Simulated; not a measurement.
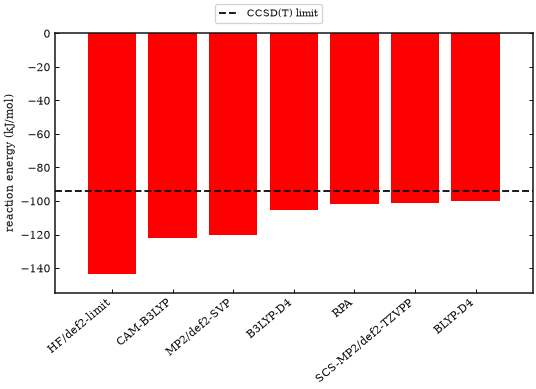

Electronic reaction energy of BSiH₅TeO₂ (OB(O)[Te][SiH3]) + HF (F) → BH₂O₂F (OB(O)F) + SiH₄Te ([SiH3][TeH]) (SMILES in brackets) at several levels (functionals in def2-TZVPP unless a basis is named), isolated molecules at PBE0-D4 triple-zeta geometries, minima by their frequencies, no zero-point or thermal terms. The line is frozen-core CCSD(T) at the basis limit (MP2 extrapolated from triple and quadruple zeta, plus CCSD(T) less MP2 in a smaller set). RPA holds a correlation term that converges slowly with the basis, so part of the distance to the limit is basis error. No dispersion term is added to CAM-B3LYP. The distance of MP2/def2-SVP and SCS-MP2/def2-TZVPP to the limit includes basis error. Core potentials past Kr. The limit lies 7.1 kJ/mol from CCSD(T)/def2-TZVPP, so the line itself is uncertain by a part of that.

Q: What do zero-point energy and temperature add?

A: Zero-point change −2.0 kJ/mol; at 298.15 K and 1 bar the CCSD(T) limit plus thermal terms gives an enthalpy of reaction of −100.2 and a free energy of −106.1 kJ/mol (harmonic PBE0-D4 modes, ideal gas).

Q: Give the values.

A:
| level | kJ/mol | less CCSD(T) limit |
| --- | --- | --- |
| HF/def2-limit | −143.3 | −49.1 |
| CAM-B3LYP | −122.1 | −28.0 |
| MP2/def2-SVP | −120.2 | −26.0 |
| B3LYP-D4 | −105.4 | −11.2 |
| RPA | −102.0 | −7.8 |
| SCS-MP2/def2-TZVPP | −101.1 | −6.9 |
| BLYP-D4 | −100.0 | −5.8 |
| CCSD(T) limit | −94.2 | 0.0 |

Caveats: outer-core shells are correlated without core-valence functions, which makes the correlated values less sure; spin-orbit coupling is left out, and with Te it can shift these values; one conformer of each flexible molecule.
